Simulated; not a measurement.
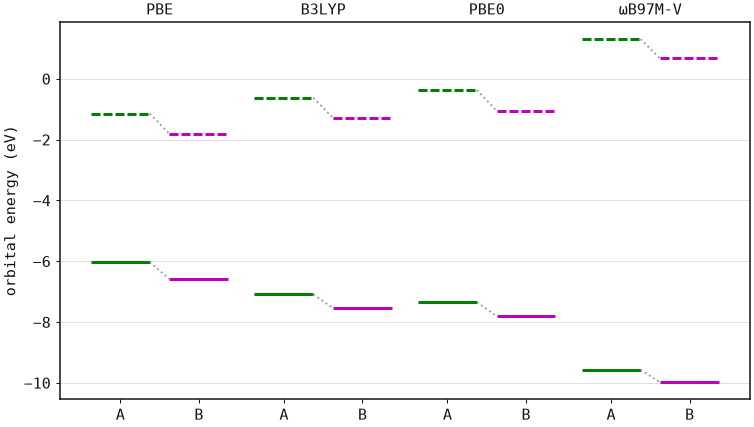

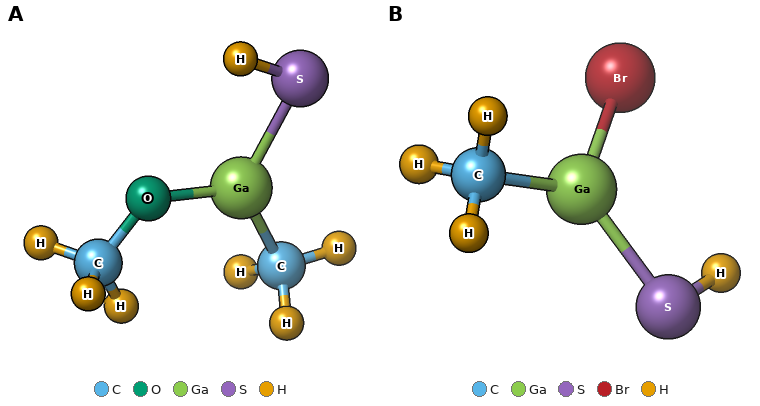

One change: A, C₂H₇GaOS (SMILES C[O][Ga]([CH3])[SH]), becomes B, CH₄BrGaS (SMILES [CH3][Ga]([SH])[Br]). CH₃O (bound through O) on Ga is replaced by Br. HOMO (solid) and LUMO (dashed) computed in def2-TZVPP at PBE0-D4/def2-TZVP geometries, both minima by their frequencies, gas phase. Empty levels above zero depend strongly on the basis.

> What does the change do to HOMO and LUMO?

PBE: the HOMO falls by 0.56 eV, the LUMO falls by 0.66 eV, and the separation goes from 4.88 to 4.78 eV. B3LYP: the HOMO falls by 0.45 eV, the LUMO falls by 0.66 eV, and the separation goes from 6.47 to 6.25 eV. PBE0: the HOMO falls by 0.45 eV, the LUMO falls by 0.68 eV, and the separation goes from 6.98 to 6.75 eV. ωB97M-V: the HOMO falls by 0.41 eV, the LUMO falls by 0.64 eV, and the separation goes from 10.88 to 10.65 eV.

> Do the functionals agree on the effect?

They agree on the direction for both levels; the HOMO shift lies between −0.56 and −0.41 eV and the LUMO shift between −0.68 and −0.64 eV, while the separations themselves differ by up to 6.0 eV between functionals.

Note: one conformer of each flexible molecule.
